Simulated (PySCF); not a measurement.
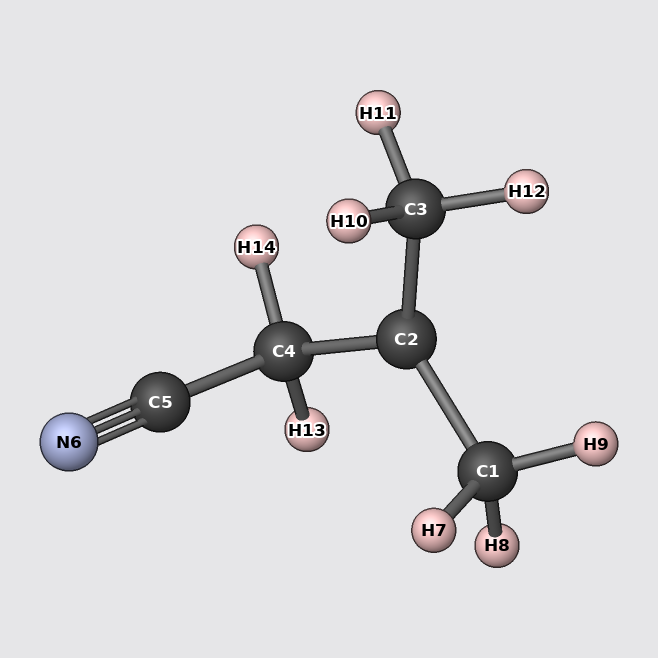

The questions are on Mulliken spin populations. State: neutral, doublet. The geometry was computed by an optimisation with GFN2-xTB. No frequency run is at hand to confirm it as a minimum. Method: UKS B3LYP, pcH-1 on C H N, non-relativistic (PySCF 2.14.0).

Give the Mulliken spin populations atom by atom.

```json
{"atom": "C1", "value (e)": "−0.08"}
{"atom": "C2", "value (e)": "0.96"}
{"atom": "C3", "value (e)": "−0.08"}
{"atom": "C4", "value (e)": "−0.06"}
{"atom": "C5", "value (e)": "0.03"}
{"atom": "N6", "value (e)": "0.02"}
{"atom": "H7", "value (e)": "0.07"}
{"atom": "H8", "value (e)": "0.01"}
{"atom": "H9", "value (e)": "0.02"}
{"atom": "H10", "value (e)": "0.07"}
{"atom": "H11", "value (e)": "0.01"}
{"atom": "H12", "value (e)": "0.02"}
{"atom": "H13", "value (e)": "0.01"}
{"atom": "H14", "value (e)": "0.01"}
```

Mulliken values depend strongly on the basis set.

The PySCF run behind this (14 atoms in its input) took 40 s (wall time) on one thread (processor not recorded).
